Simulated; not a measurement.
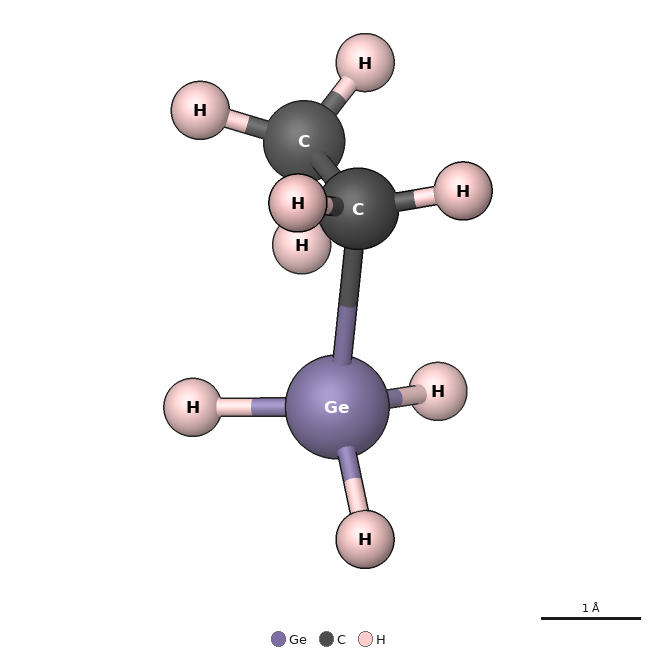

The structure as it stands in the input.

Input file:

```yaml
crystal:
  periodic: [false, false, false]
  atoms:
    - {symbol: Ge, position_ang: [0.541727, 1.338738, -0.108338]}
    - {symbol: C, position_ang: [0.520297, -0.912809, -0.384434]}
    - {symbol: C, position_ang: [-0.841770, -0.959891, 0.275088]}
    - {symbol: H, position_ang: [-0.972192, 0.337338, 0.737029]}
    - {symbol: H, position_ang: [-0.794917, 1.793710, -0.719024]}
    - {symbol: H, position_ang: [0.571282, 1.447404, 1.425329]}
    - {symbol: H, position_ang: [1.689062, 2.214847, -0.703418]}
    - {symbol: H, position_ang: [0.573126, -1.201806, -1.439352]}
    - {symbol: H, position_ang: [1.340064, -1.347020, 0.199790]}
    - {symbol: H, position_ang: [-1.679729, -1.083235, -0.422297]}
    - {symbol: H, position_ang: [-0.946950, -1.627374, 1.139727]}
basis:
  gaussian: {orbitals: def2-SVP}
hamiltonian: {xc: pbe0, dispersion: d4}
saddle:
  f_tol: 0.04
  max_steps: 70
  order_check: false
  mode_guess:
    - [-0.7466, 0.4924, 0.5439]
    - [-0.0094, -0.9925, -0.1217]
    - [0.0943, -0.9379, -0.3340]
    - [0.6618, 1.4380, -0.0882]
    - [0.0000, 0.0000, 0.0000]
    - [0.0000, 0.0000, 0.0000]
    - [0.0000, 0.0000, 0.0000]
    - [0.0000, 0.0000, 0.0000]
    - [0.0000, 0.0000, 0.0000]
    - [0.0000, 0.0000, 0.0000]
    - [0.0000, 0.0000, 0.0000]
```

What the program printed (its end):

```
mean field -58700.62131475 eV, -2157.2080446068 hartree, gradient 7.5e-5 eV, S^2 0.000000; 0 other end points of the search recorded, 0 dependent functions left out
the calculation of the forces begins
reference -58700.62134216 eV, -2157.2080456143 hartree; 26, 26 occupied and 74, 74 virtual orbitals, 1114 factors
these checks for a lower state are left out or cut short: stability, starts, cluster_reference, orbital_swaps, neighbouring_geometries, increment
1114 factors; integrals over basis functions are off by at most 4.4e-4 eV
mean field -58700.62350133 eV, -2157.2081249623 hartree, gradient 2.5e-6 eV, S^2 0.000000; 0 other end points of the search recorded, 0 dependent functions left out
the calculation of the forces begins
reference -58700.62352873 eV, -2157.2081259692 hartree; 26, 26 occupied and 74, 74 virtual orbitals, 1114 factors
these checks for a lower state are left out or cut short: stability, starts, cluster_reference, orbital_swaps, neighbouring_geometries, increment
1114 factors; integrals over basis functions are off by at most 4.3e-4 eV
mean field -58700.62266969 eV, -2157.2080944000 hartree, gradient 2.2e-6 eV, S^2 0.000000; 0 other end points of the search recorded, 0 dependent functions left out
the calculation of the forces begins
reference -58700.62269710 eV, -2157.2080954073 hartree; 26, 26 occupied and 74, 74 virtual orbitals, 1114 factors
saddle step  70: F+E_penalty+E_count = -58700.78493068 eV  max|allowed force component| = 3.729e-1 eV/Å  curvature = -2.0808 eV/Å²  mode residual = 2.42e0 eV/Å²  Δτ_max = 0.0507 Å  (1 rotations, 3 force calls, 54 SCF iters)  cluster: 3 rotations left out, max|force component along them| = 4.760e-7 eV/Å
Error: the saddle search did not converge after 70 steps: max|allowed force component| = 3.73e-1 eV/Å (threshold 4.0e-2). At the last step the curvature along the mode is -2.081 eV/Å² (extrapolated from the last rotation, not read by a force call), negative, as on the way to a saddle point. To go on, set a larger `saddle.max_steps` (a set value also replaces the default of 250 for a search that goes on from a second negative curvature), or search again from the last step's geometry and mode. From 25 of its steps this search moved with no negative curvature along its mode to follow. A search started from a geometry of this one does not count those moves and, where it converges, warns only of its own. Where this run's directory can be resumed (`checkpoint.write`), a resume goes on for up to `saddle.max_steps` more
F+E_penalty+E_count at the last step = -58700.78493068 eV
to start another search from the last step: its geometry and its mode (saddle.mode_guess, Cartesian):
  atoms:
    - { symbol: Ge, position_ang: [0.36946588, 1.72295406, 0.07631978] }
    - { symbol: C, position_ang: [0.42255141, -0.87927034, -0.31887515] }
    - { symbol: C, position_ang: [-0.88272387, -0.84102486, 0.35875310] }
    - { symbol: H, position_ang: [-1.21371889, 0.24104311, 0.51592899] }
    - { symbol: H, position_ang: [-0.21714762, 1.22676752, -1.22650772] }
    - { symbol: H, position_ang: [0.93469521, 0.61572284, 0.96588867] }
    - { symbol: H, position_ang: [1.45365359, 2.80021339, -0.26103728] }
    - { symbol: H, position_ang: [0.44727861, -0.94135113, -1.41092218] }
    - { symbol: H, position_ang: [1.25599154, -1.39467407, 0.16925959] }
    - { symbol: H, position_ang: [-1.70483679, -1.27017046, -0.23650071] }
    - { symbol: H, position_ang: [-0.86520907, -1.28030805, 1.36779291] }
  mode_guess:
    - [0.31354853, -0.30644902, -0.20450030]
    - [0.05041747, 0.17362088, -0.09977265]
    - [0.02709544, 0.01307443, -0.03082330]
    - [-0.08157998, -0.05822449, 0.07875454]
    - [-0.35350253, 0.20093483, 0.03365308]
    - [-0.16634575, 0.28718653, 0.54581173]
    - [0.13786806, -0.20600199, -0.11482838]
    - [-0.00881972, -0.11867609, -0.06537414]
    - [0.00769687, 0.13575348, -0.01894233]
    - [0.05073969, -0.04802960, -0.04925984]
    - [0.02288192, -0.07318895, -0.07471841]
```

The run did not converge.

Cost: the calculation behind this (11 atoms in its input) lasted 4 min of wall time on 4 threads (processor not recorded). The program was a development build.
